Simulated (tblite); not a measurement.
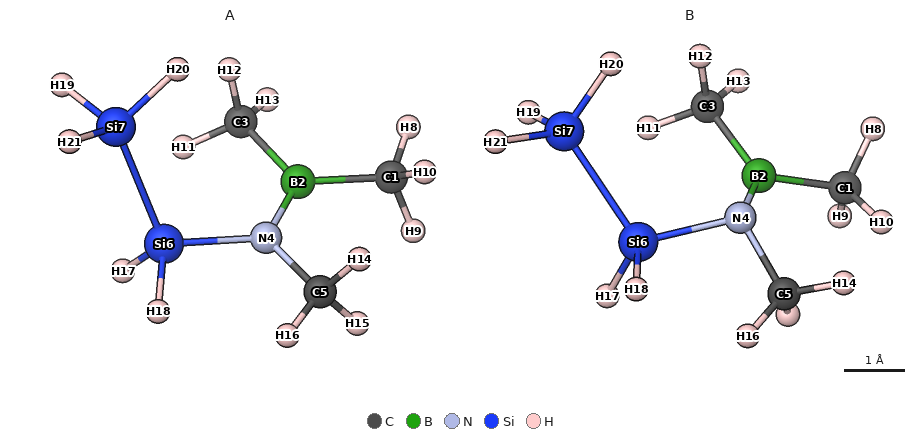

Two geometries of C3H14BNSi2, drawn at one scale. One is the start of a relaxation, the other its converged end. A ball-and-stick model, seen from a free direction.

All numbers below come from GFN2-xTB geometry optimisation, gas phase (tblite 0.8.0). 

> Which of the two is the end point?

Structure A is the relaxed one. Over 180 geometry steps the energy falls by 98.3 kJ/mol. The atom that moves furthest after the best rigid fit is H10 (0.93 Å). By element the largest moves are H 0.93 Å, N 0.70 Å, Si 0.49 Å, C 0.42 Å, B 0.21 Å. Some distances before and after: B2–N4 1.503 → 1.409 Å, Si6–Si7 2.242 → 2.309 Å, C3–H13 1.142 → 1.088 Å, C5–H14 1.124 → 1.093 Å. Bond angles that change, for instance: C5–N4–Si6 106.1° → 118.1°, B2–N4–C5 109.1° → 118.7°, B2–N4–Si6 114.8° → 123.1°. Among other motions, groups turn about C1–B2 by about 45°, B2–C3 by about 25°. Cost: 2.5 s on 1 thread of Arm Neoverse N1 (shared host).
